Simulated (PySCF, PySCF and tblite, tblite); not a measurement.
**2-methylpentanoic acid (C₆H₁₂O₂): a path driven as rotation about a bond, and NMR exchange**

How fast is rotation about a bond in 2-methylpentanoic acid (C₆H₁₂O₂) (`CCC[C@@H](C)C(=O)O`), and when do the exchanging lines merge?

Programs: PySCF 2.14.0 with density-fitted response routines of our own, and tblite 0.8.0. All values are computed, except where a source is named. Atoms count from 0 throughout.

### 1 The molecule as given

20 atoms, charge 0, multiplicity 1; geometry from: force field or distance geometry start.

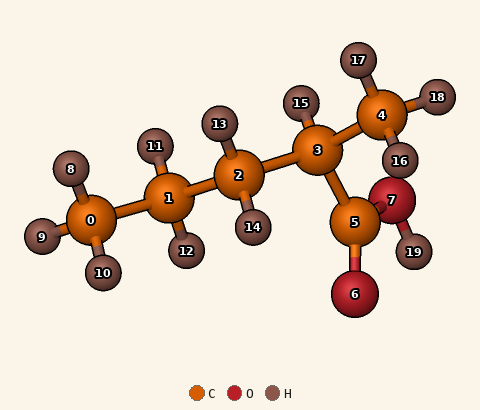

The starting geometry (carbon orange, oxygen red, hydrogen brown), atoms numbered.

### 2 GFN2-xTB relaxation, start minimum

Job settings and geometry (Å):

```
{"job": {"xc": "GFN2-xTB", "basis": "xTB", "kind": "relax"}, "charge": 0, "multiplicity": 1}
C      2.849200     0.213200     0.352300
C      1.498800     0.297900    -0.377600
C      0.406800    -0.408100     0.433200
C     -0.957800    -0.366800    -0.303600
C     -1.976300    -1.261500     0.425300
C     -1.519100     1.029300    -0.370100
O     -1.383700     1.920500     0.454800
O     -2.235800     1.240900    -1.478300
H      3.151900    -0.827600     0.503000
H      3.612600     0.716700    -0.228600
H      2.783600     0.700500     1.330700
H      1.597500    -0.177400    -1.352800
H      1.245100     1.347900    -0.521600
H      0.695800    -1.449000     0.596200
H      0.306700     0.072500     1.420500
H     -0.816200    -0.743200    -1.305800
H     -2.146300    -0.916900     1.448700
H     -1.633200    -2.304300     0.454400
H     -2.940900    -1.238500    -0.094200
H     -2.544000     2.164600    -1.389600
```

Started as:

```sh
> OMP_NUM_THREADS=1 python ens_run.py task.json out
```

The driver reads the study from task.json and runs its stages one after another.

The log of the run:

```text
step      E/eV     max force
  0    -737.86306    1.458
  1    -737.89051    1.756
  2    -737.91272    0.380
  3    -737.91938    0.307
  4    -737.92888    0.249
  5    -737.93362    0.206
  6    -737.93892    0.148
  7    -737.94075    0.095
  8    -737.94143    0.061
  9    -737.94185    0.051
 10    -737.94224    0.043
 11    -737.94250    0.036
 12    -737.94266    0.028
 13    -737.94279    0.025
 14    -737.94290    0.021
 15    -737.94299    0.018
 16    -737.94305    0.015
 17    -737.94309    0.019
 18    -737.94313    0.019
 19    -737.94318    0.018
 20    -737.94323    0.020
 21    -737.94330    0.021
 22    -737.94336    0.018
 23    -737.94340    0.013
 24    -737.94344    0.011
 25    -737.94346    0.013
 26    -737.94349    0.013
 27    -737.94351    0.012
 28    -737.94353    0.012
 29    -737.94355    0.010
 30    -737.94357    0.010
 31    -737.94360    0.011
 32    -737.94363    0.012
 33    -737.94365    0.012
 34    -737.94368    0.011
 35    -737.94370    0.011
 36    -737.94372    0.009
 37    -737.94374    0.010
 38    -737.94376    0.010
 39    -737.94378    0.011
 40    -737.94381    0.014
 41    -737.94385    0.014
 42    -737.94390    0.016
 43    -737.94394    0.014
 44    -737.94399    0.014
 45    -737.94405    0.018
 46    -737.94411    0.020
 47    -737.94418    0.020
 48    -737.94425    0.020
 49    -737.94432    0.021
 50    -737.94440    0.019
 51    -737.94446    0.018
 52    -737.94451    0.018
 53    -737.94456    0.020
 54    -737.94461    0.029
 55    -737.94468    0.021
 56    -737.94479    0.018
 57    -737.94483    0.019
 58    -737.94488    0.020
 59    -737.94494    0.018
 60    -737.94501    0.022
 61    -737.94507    0.041
 62    -737.94513    0.025
 63    -737.94519    0.017
 64    -737.94524    0.014
 65    -737.94528    0.019
 66    -737.94532    0.016
 67    -737.94534    0.014
 68    -737.94536    0.009
 69    -737.94538    0.008
 70    -737.94539    0.007
 71    -737.94540    0.006
 72    -737.94541    0.009
 73    -737.94542    0.009
 74    -737.94544    0.009
 75    -737.94546    0.010
 76    -737.94547    0.010
 77    -737.94549    0.011
 78    -737.94551    0.011
 79    -737.94552    0.013
 80    -737.94554    0.013
 81    -737.94556    0.013
 82    -737.94559    0.013
 83    -737.94560    0.006
 84    -737.94561    0.005
 85    -737.94561    0.005
 86    -737.94562    0.005
 87    -737.94562    0.007
 88    -737.94562    0.005
 89    -737.94563    0.004
 90    -737.94563    0.004
 91    -737.94563    0.004
 92    -737.94564    0.004
 93    -737.94564    0.004
 94    -737.94564    0.004
 95    -737.94564    0.004
 96    -737.94565    0.004
 97    -737.94565    0.004
 98    -737.94565    0.005
 99    -737.94565    0.005
100    -737.94566    0.004
101    -737.94566    0.005
102    -737.94566    0.004
103    -737.94567    0.004
104    -737.94567    0.004
105    -737.94568    0.006
106    -737.94568    0.007
107    -737.94569    0.007
108    -737.94570    0.008
109    -737.94571    0.007
110    -737.94573    0.007
111    -737.94574    0.006
112    -737.94574    0.004
113    -737.94574    0.005
114    -737.94575    0.004
115    -737.94575    0.003
```

Relaxing gained 0.083 eV and moved the atoms by 0.12 Å on average (rms).

### 3 Relaxed scan, rotation

Job settings and geometry (Å):

```
{"job": {"xc": "GFN2-xTB", "basis": "xTB", "coordinate": [["t", [3, 5, 7, 19], 0.5], ["t", [6, 5, 7, 19], 0.5]], "kind": "drive"}, "charge": 0, "multiplicity": 1}
C      2.818568     0.250887     0.322977
C      1.468747     0.296924    -0.382228
C      0.393737    -0.433843     0.419090
C     -0.967931    -0.409965    -0.280691
C     -1.988469    -1.274185     0.466130
C     -1.501928     1.005003    -0.317883
O     -1.553600     1.760021     0.614922
O     -1.954970     1.338067    -1.534527
H      3.139661    -0.778832     0.465765
H      3.574518     0.768432    -0.262718
H      2.753288     0.727895     1.298149
H      1.558424    -0.159165    -1.371384
H      1.169011     1.337921    -0.521800
H      0.696115    -1.472156     0.570217
H      0.288490     0.037120     1.398327
H     -0.871457    -0.762688    -1.311163
H     -2.125714    -0.895710     1.476345
H     -1.636259    -2.301260     0.520727
H     -2.948721    -1.262688    -0.044681
H     -2.316658     2.238900    -1.528610
```

The log of the run:

```text
point  coordinate     E/eV
  0    103.300     -737.91011
  1    117.800     -737.81440
  2    132.600     -737.67770
  3    147.700     -737.53392
  4    163.200     -737.41726
  5    178.800     -737.35982
  6    194.300     -737.37057
  7    209.600     -737.43189
  8    224.700     -737.51435
  9    239.500     -737.59126
 10    254.300     -737.64419
 11    268.900     -737.66291
```

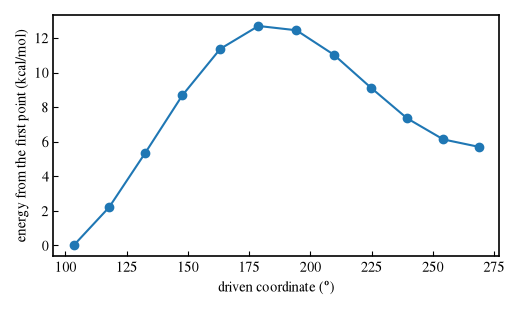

Energy along the scan.

### 4 Nudged elastic band, leg 1

The job, as its differences from that of step 3:

```diff
@@ -1,2 +1,2 @@
-{"job": {"xc": "GFN2-xTB", "basis": "xTB", "coordinate": [["t", [3, 5, 7, 19], 0.5], ["t", [6, 5, 7, 19], 0.5]], "kind": "drive"}, "charge": 0, "multiplicity": 1}
+{"job": {"xc": "GFN2-xTB", "basis": "xTB", "kind": "neb"}, "charge": 0, "multiplicity": 1}
 C      2.818568     0.250887     0.322977
```

The log of the run:

```text
image   E - E0 / eV
  0       0.0000
  1       0.2385
  2       0.5888
  3       0.4324
  4       0.2824
  5       0.2777
  6       0.2749
```

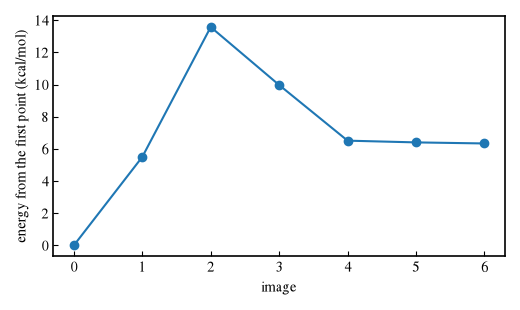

Energy along the band.

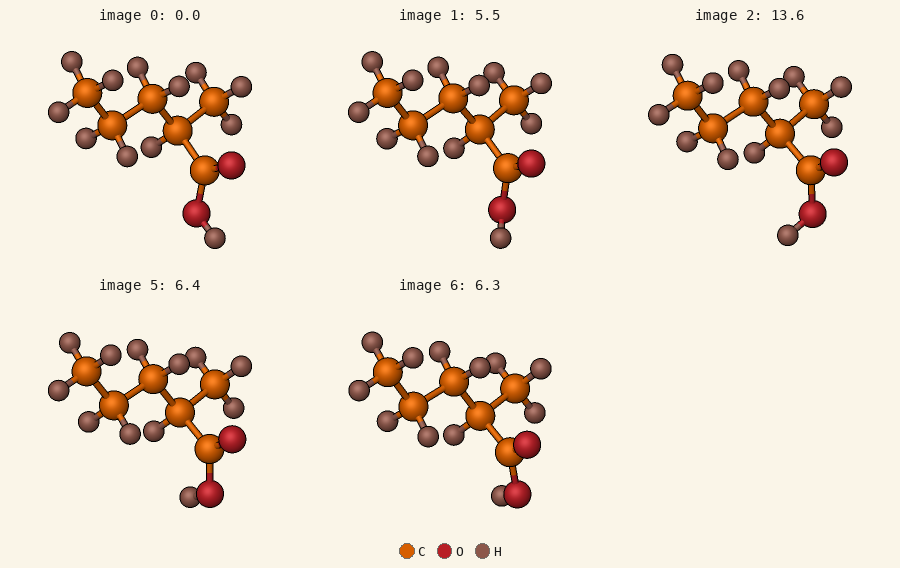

Images along the band, with energies in kcal/mol.

### 5 Saddle search, leg 1

Job settings and geometry (Å):

```
{"job": {"xc": "GFN2-xTB", "basis": "xTB", "kind": "saddle"}, "charge": 0, "multiplicity": 1}
C      2.807047     0.260767     0.306329
C      1.453639     0.321671    -0.391138
C      0.380259    -0.404725     0.417603
C     -0.994871    -0.348461    -0.250363
C     -1.990478    -1.286587     0.442493
C     -1.576116     1.046537    -0.155912
O     -1.505923     1.756384     0.799951
O     -2.304137     1.407044    -1.268347
H      3.116247    -0.773063     0.444245
H      3.566584     0.771625    -0.280667
H      2.749925     0.735675     1.282886
H      1.536265    -0.131665    -1.382891
H      1.162964     1.366879    -0.522662
H      0.669725    -1.449419     0.546931
H      0.302782     0.052718     1.405374
H     -0.918191    -0.625637    -1.306624
H     -2.128280    -0.978965     1.476161
H     -1.614707    -2.306847     0.425385
H     -2.953250    -1.258725    -0.062098
H     -1.759486     1.844795    -1.926656
```

The log of the run:

```text
step      E/eV     max force
  0    -737.35700   0.0476
  1    -737.35913   0.1305
  2    -737.35845   0.0522
  3    -737.35914   0.0244
  4    -737.35971   0.0582
  5    -737.35945   0.0177
  6    -737.35977   0.0099
  7    -737.36005   0.0408
  8    -737.35991   0.0078
  9    -737.36006   0.0148
 10    -737.36019   0.0195
 11    -737.36032   0.0127
 12    -737.36046   0.0247
 13    -737.36056   0.0289
 14    -737.36062   0.0201
 15    -737.36063   0.0118
 16    -737.36064   0.0014
lowest wavenumbers (cm-1): -582.7 30.5 74.7 82.5 159.9 207.6
```

Point group C1; 1 imaginary mode, 583i cm⁻¹, carried by H19. Steps downhill from it reached both ends.

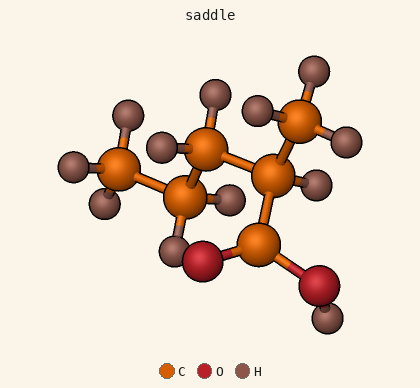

The saddle point.

### 6 Shieldings, start: PBE0/pcSseg-1

Job settings and geometry (Å):

```
{"job": {"kind": "nmr", "xc": "PBE0", "basis": "pcSseg-1", "pop": false}, "charge": 0, "multiplicity": 1}
C      2.818568     0.250887     0.322977
C      1.468747     0.296924    -0.382228
C      0.393737    -0.433843     0.419090
C     -0.967931    -0.409965    -0.280691
C     -1.988469    -1.274185     0.466130
C     -1.501928     1.005003    -0.317883
O     -1.553600     1.760021     0.614922
O     -1.954970     1.338067    -1.534527
H      3.139661    -0.778832     0.465765
H      3.574518     0.768432    -0.262718
H      2.753288     0.727895     1.298149
H      1.558424    -0.159165    -1.371384
H      1.169011     1.337921    -0.521800
H      0.696115    -1.472156     0.570217
H      0.288490     0.037120     1.398327
H     -0.871457    -0.762688    -1.311163
H     -2.125714    -0.895710     1.476345
H     -1.636259    -2.301260     0.520727
H     -2.948721    -1.262688    -0.044681
H     -2.316658     2.238900    -1.528610
```

The log of the run:

```text
coarse grid: 16128 points
cycle   1  E = -385.6089881339  dE =  1.008e+00  |g| = 9.477e-01  |ddm| = 3.780e+00
cycle   2  E = -385.3172380908  dE =  2.918e-01  |g| = 1.586e+00  |ddm| = 1.692e+00
cycle   3  E = -385.7671390229  dE = -4.499e-01  |g| = 2.971e-01  |ddm| = 1.201e+00
cycle   4  E = -385.7835766924  dE = -1.644e-02  |g| = 6.887e-02  |ddm| = 2.273e-01
cycle   5  E = -385.7842460632  dE = -6.694e-04  |g| = 2.514e-02  |ddm| = 4.956e-02
cycle   6  E = -385.7843821774  dE = -1.361e-04  |g| = 4.558e-03  |ddm| = 2.192e-02
cycle   7  E = -385.7843863904  dE = -4.213e-06  |g| = 1.195e-03  |ddm| = 4.249e-03
final grid: 154128 points
cycle   8  E = -385.8531805326  dE = -4.280e-05  |g| = 1.379e-02  |ddm| = 3.641e-02
cycle   9  E = -385.8531315517  dE =  4.898e-05  |g| = 2.120e-02  |ddm| = 2.450e-02
cycle  10  E = -385.8532185783  dE = -8.703e-05  |g| = 3.119e-03  |ddm| = 1.514e-02
cycle  11  E = -385.8532204347  dE = -1.856e-06  |g| = 4.248e-04  |ddm| = 2.141e-03
cycle  12  E = -385.8532204597  dE = -2.500e-08  |g| = 1.905e-04  |ddm| = 3.571e-04
cycle  13  E = -385.8532204669  dE = -7.171e-09  |g| = 2.020e-05  |ddm| = 1.357e-04
cycle  14  E = -385.8532204670  dE = -8.197e-11  |g| = 5.948e-06  |ddm| = 2.671e-05
converged SCF energy = -385.8532204670

GIAO shielding tensors (ppm)
atom      isotropic    diamagn.    paramagn.     s11        s22        s33       span
  0 C      169.918     245.312     -75.394    158.347    163.239    188.167     29.820
  1 C      160.191     248.442     -88.252    147.409    160.377    172.785     25.376
  2 C      145.415     250.735    -105.320    125.792    138.186    172.267     46.475
  3 C      143.302     248.483    -105.181    131.046    142.422    156.437     25.391
  4 C      164.718     245.595     -80.877    150.856    155.667    187.632     36.776
  5 C        3.743     253.214    -249.472   -104.225     40.053     75.400    179.625
  6 O      -77.442     404.380    -481.822   -299.190   -231.436    298.302    597.492
  7 O      117.928     391.615    -273.687    -29.694    133.448    250.028    279.722
  8 H       30.812      29.102       1.710     26.577     28.973     36.888     10.311
  9 H       30.485      27.616       2.869     25.697     27.682     38.076     12.379
 10 H       30.758      29.392       1.367     26.358     29.203     36.713     10.354
 11 H       30.479      32.500      -2.022     25.309     30.720     35.407     10.098
 12 H       30.424      32.992      -2.569     25.073     31.873     34.325      9.252
 13 H       30.568      34.297      -3.729     25.760     31.434     34.511      8.751
 14 H       29.901      34.239      -4.338     26.494     30.364     32.844      6.350
 15 H       29.291      33.705      -4.414     27.102     28.025     32.745      5.642
 16 H       30.351      29.763       0.588     26.635     28.979     35.439      8.804
 17 H       30.565      29.727       0.838     26.259     28.408     37.029     10.770
 18 H       30.325      28.192       2.133     25.533     28.238     37.204     11.671
 19 H       25.689      30.370      -4.681     19.582     22.972     34.515     14.933
```

It took 29 s on 1 thread of Arm Neoverse V2, shared host; peak memory 0.88 GiB.

This run: HOMO -7.97 eV, LUMO 0.37 eV; dipole 1.57 D.

### 7 Shieldings, saddle of leg 1: PBE0/pcSseg-1

Job settings and geometry (Å):

```
{"job": {"kind": "nmr", "xc": "PBE0", "basis": "pcSseg-1", "pop": false}, "charge": 0, "multiplicity": 1}
C      2.828782     0.242187     0.332442
C      1.472049     0.344234    -0.353279
C      0.393341    -0.406738     0.425092
C     -0.971932    -0.335261    -0.259460
C     -1.993583    -1.256151     0.421261
C     -1.547225     1.063874    -0.188706
O     -1.348211     1.848911     0.686898
O     -2.442689     1.335038    -1.201176
H      3.137054    -0.797778     0.416575
H      3.585349     0.780096    -0.233757
H      2.780231     0.667804     1.331743
H      1.545577    -0.066414    -1.364141
H      1.189342     1.395871    -0.436798
H      0.684861    -1.454002     0.528315
H      0.305609     0.023242     1.424183
H     -0.884208    -0.628026    -1.311286
H     -2.095065    -0.988906     1.470324
H     -1.665162    -2.290438     0.352529
H     -2.965311    -1.163183    -0.057971
H     -2.008809     1.685638    -1.982787
```

The log of the run:

```text
coarse grid: 16128 points
cycle   1  E = -385.5707865666  dE =  1.004e+00  |g| = 9.848e-01  |ddm| = 3.771e+00
cycle   2  E = -385.2224464647  dE =  3.483e-01  |g| = 1.700e+00  |ddm| = 1.782e+00
cycle   3  E = -385.7450402001  dE = -5.226e-01  |g| = 2.851e-01  |ddm| = 1.270e+00
cycle   4  E = -385.7603976270  dE = -1.536e-02  |g| = 7.242e-02  |ddm| = 2.324e-01
cycle   5  E = -385.7611653850  dE = -7.678e-04  |g| = 2.368e-02  |ddm| = 5.300e-02
cycle   6  E = -385.7612843834  dE = -1.190e-04  |g| = 5.036e-03  |ddm| = 2.174e-02
cycle   7  E = -385.7612894253  dE = -5.042e-06  |g| = 1.276e-03  |ddm| = 4.567e-03
final grid: 154128 points
cycle   8  E = -385.8315932371  dE = -3.665e-05  |g| = 1.483e-02  |ddm| = 3.582e-02
cycle   9  E = -385.8315189420  dE =  7.430e-05  |g| = 2.484e-02  |ddm| = 2.716e-02
cycle  10  E = -385.8316362208  dE = -1.173e-04  |g| = 3.485e-03  |ddm| = 1.710e-02
cycle  11  E = -385.8316386251  dE = -2.404e-06  |g| = 3.584e-04  |ddm| = 2.463e-03
cycle  12  E = -385.8316386416  dE = -1.650e-08  |g| = 1.876e-04  |ddm| = 3.777e-04
cycle  13  E = -385.8316386483  dE = -6.680e-09  |g| = 2.018e-05  |ddm| = 1.333e-04
cycle  14  E = -385.8316386484  dE = -8.379e-11  |g| = 5.827e-06  |ddm| = 2.609e-05
converged SCF energy = -385.8316386484

GIAO shielding tensors (ppm)
atom      isotropic    diamagn.    paramagn.     s11        s22        s33       span
  0 C      169.948     245.375     -75.426    158.253    163.473    188.120     29.867
  1 C      160.202     249.120     -88.918    145.469    161.528    173.608     28.140
  2 C      146.975     251.369    -104.394    127.558    140.238    173.130     45.572
  3 C      137.091     250.780    -113.689    122.989    130.832    157.451     34.463
  4 C      164.199     245.863     -81.664    149.772    155.228    187.597     37.825
  5 C       -0.964     253.848    -254.812   -118.489     50.040     65.556    184.046
  6 O     -180.261     404.445    -584.705   -506.133   -338.352    303.703    809.836
  7 O      168.031     392.782    -224.751     71.145    180.030    252.920    181.774
  8 H       30.811      29.282       1.529     26.571     29.000     36.860     10.289
  9 H       30.508      27.761       2.747     25.745     27.687     38.092     12.347
 10 H       30.704      29.444       1.260     26.315     29.122     36.675     10.360
 11 H       30.687      33.111      -2.424     25.527     30.923     35.611     10.084
 12 H       30.411      33.497      -3.086     25.308     31.727     34.197      8.889
 13 H       30.689      34.640      -3.952     25.731     31.682     34.653      8.921
 14 H       29.821      34.514      -4.693     26.639     29.900     32.923      6.283
 15 H       29.490      34.691      -5.201     26.726     29.257     32.486      5.760
 16 H       30.522      29.894       0.627     26.760     29.021     35.784      9.023
 17 H       30.412      29.832       0.579     26.298     28.163     36.775     10.477
 18 H       29.957      28.320       1.637     25.094     28.454     36.322     11.227
 19 H       28.746      32.550      -3.804     23.058     24.866     38.314     15.257
```

Run time: 29 s. Hardware: 1 thread of Arm Neoverse V2, shared host; peak memory 0.89 GiB.

This run: HOMO -8.02 eV, LUMO -0.26 eV; dipole 3.08 D.

### 8 Shieldings, end: PBE0/pcSseg-1

Job settings and geometry (Å):

```
{"job": {"kind": "nmr", "xc": "PBE0", "basis": "pcSseg-1", "pop": false}, "charge": 0, "multiplicity": 1}
C      2.840117     0.237164     0.362217
C      1.496765     0.368834    -0.344007
C      0.395825    -0.380119     0.404234
C     -0.961770    -0.253711    -0.289204
C     -1.997220    -1.194941     0.338548
C     -1.502278     1.164168    -0.151305
O     -1.263164     1.893869     0.764767
O     -2.337624     1.552269    -1.135750
H      3.136477    -0.807685     0.429920
H      3.611253     0.778608    -0.180264
H      2.778985     0.642893     1.368980
H      1.582283    -0.025950    -1.360337
H      1.226798     1.424269    -0.414422
H      0.662090    -1.436535     0.482072
H      0.306942     0.026908     1.412713
H     -0.849483    -0.497833    -1.353623
H     -2.096547    -0.977781     1.399254
H     -1.681428    -2.229222     0.223705
H     -2.973940    -1.078515    -0.128481
H     -2.453254     0.873686    -1.813640
```

The log of the run:

```text
coarse grid: 16128 points
cycle   1  E = -385.5852954386  dE =  1.021e+00  |g| = 9.767e-01  |ddm| = 3.777e+00
cycle   2  E = -385.2103174227  dE =  3.750e-01  |g| = 1.728e+00  |ddm| = 1.983e+00
cycle   3  E = -385.7568026912  dE = -5.465e-01  |g| = 2.961e-01  |ddm| = 1.452e+00
cycle   4  E = -385.7731686423  dE = -1.637e-02  |g| = 7.723e-02  |ddm| = 2.390e-01
cycle   5  E = -385.7740028190  dE = -8.342e-04  |g| = 2.821e-02  |ddm| = 5.662e-02
cycle   6  E = -385.7741761258  dE = -1.733e-04  |g| = 4.976e-03  |ddm| = 2.525e-02
cycle   7  E = -385.7741809907  dE = -4.865e-06  |g| = 1.321e-03  |ddm| = 4.682e-03
final grid: 154128 points
cycle   8  E = -385.8444433796  dE = -4.119e-05  |g| = 1.397e-02  |ddm| = 3.560e-02
cycle   9  E = -385.8443855754  dE =  5.780e-05  |g| = 2.241e-02  |ddm| = 2.619e-02
cycle  10  E = -385.8444820545  dE = -9.648e-05  |g| = 3.113e-03  |ddm| = 1.635e-02
cycle  11  E = -385.8444839680  dE = -1.913e-06  |g| = 4.240e-04  |ddm| = 2.266e-03
cycle  12  E = -385.8444839922  dE = -2.424e-08  |g| = 2.009e-04  |ddm| = 4.119e-04
cycle  13  E = -385.8444839999  dE = -7.693e-09  |g| = 2.199e-05  |ddm| = 1.410e-04
cycle  14  E = -385.8444840000  dE = -9.754e-11  |g| = 6.977e-06  |ddm| = 2.734e-05
converged SCF energy = -385.8444840000

GIAO shielding tensors (ppm)
atom      isotropic    diamagn.    paramagn.     s11        s22        s33       span
  0 C      170.043     245.362     -75.319    158.556    163.423    188.151     29.595
  1 C      160.259     248.826     -88.567    145.504    161.684    173.590     28.086
  2 C      146.600     250.842    -104.242    127.059    139.639    173.101     46.041
  3 C      139.131     253.034    -113.903    122.367    137.728    157.297     34.930
  4 C      164.506     246.203     -81.698    148.298    157.916    187.303     39.005
  5 C        8.378     254.079    -245.701    -95.633     47.654     73.113    168.746
  6 O      -92.949     404.081    -497.029   -389.242   -215.609    326.004    715.246
  7 O      117.004     390.811    -273.808    -48.590    163.630    235.970    284.560
  8 H       30.831      29.282       1.549     26.583     29.027     36.883     10.301
  9 H       30.484      27.618       2.865     25.722     27.625     38.105     12.383
 10 H       30.695      29.376       1.320     26.261     29.157     36.669     10.408
 11 H       30.691      32.970      -2.279     25.467     30.933     35.671     10.204
 12 H       30.205      33.023      -2.818     24.979     31.628     34.008      9.029
 13 H       30.725      34.729      -4.003     25.766     31.747     34.663      8.898
 14 H       29.738      34.450      -4.712     26.599     29.811     32.805      6.206
 15 H       29.995      36.309      -6.314     27.106     29.965     32.912      5.806
 16 H       30.407      30.087       0.319     26.592     28.930     35.698      9.106
 17 H       30.471      30.240       0.232     26.225     28.345     36.844     10.619
 18 H       30.451      29.347       1.104     25.640     28.776     36.937     11.296
 19 H       25.717      33.545      -7.828     21.669     24.886     30.597      8.928
```

Run time: 29 s. Hardware: 1 thread of Arm Neoverse V2, shared host; peak memory 0.89 GiB.

In short: HOMO -7.91 eV, LUMO 0.28 eV; dipole 4.16 D.

(Continued in part 2 of 2.)
